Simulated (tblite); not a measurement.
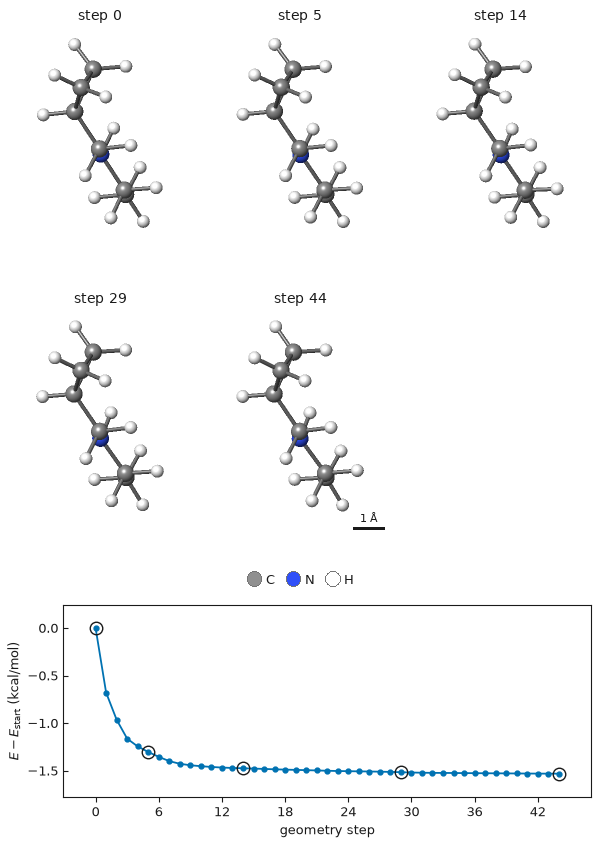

Frames of a relaxation of C6H13N, marked on the history of the run. Style: ball-and-stick. Shown from a free direction.

Theory: GFN2-xTB geometry optimisation, gas phase (tblite 0.8.0). 

Q: Describe the path.

A: The largest move after the best rigid fit is that of an H atom, 0.14 Å. By element the largest moves are H 0.14 Å, N 0.05 Å, C 0.04 Å. Some distances before and after: C–C 1.488 → 1.509 Å, C–H 1.105 → 1.088 Å, H–N 1.030 → 1.017 Å, C–H 1.091 → 1.080 Å. Bond angles that change, for instance: N–C–H 110.5° → 107.4°, N–C–H 110.1° → 112.4°, C–C–C 121.7° → 119.7°. The energy falls by 1.53 kcal/mol in 44 geometry steps. From step 0 to 5: an H atom moves most (0.04 Å), energy −1.30 kcal/mol. From step 5 to 14: an H atom moves most (0.04 Å), energy −0.17 kcal/mol. From step 14 to 29: an H atom moves most (0.04 Å), energy −0.04 kcal/mol. From step 29 to 44: an H atom moves most (0.04 Å), energy −0.02 kcal/mol.

Run time: the GFN2-xTB geometry optimisation behind this (20 atoms in its input) needed 0.39 s (wall time) on one thread of Arm Neoverse N1, with a peak memory of 0.18 GiB. The host was shared with other jobs, which can slow a run.
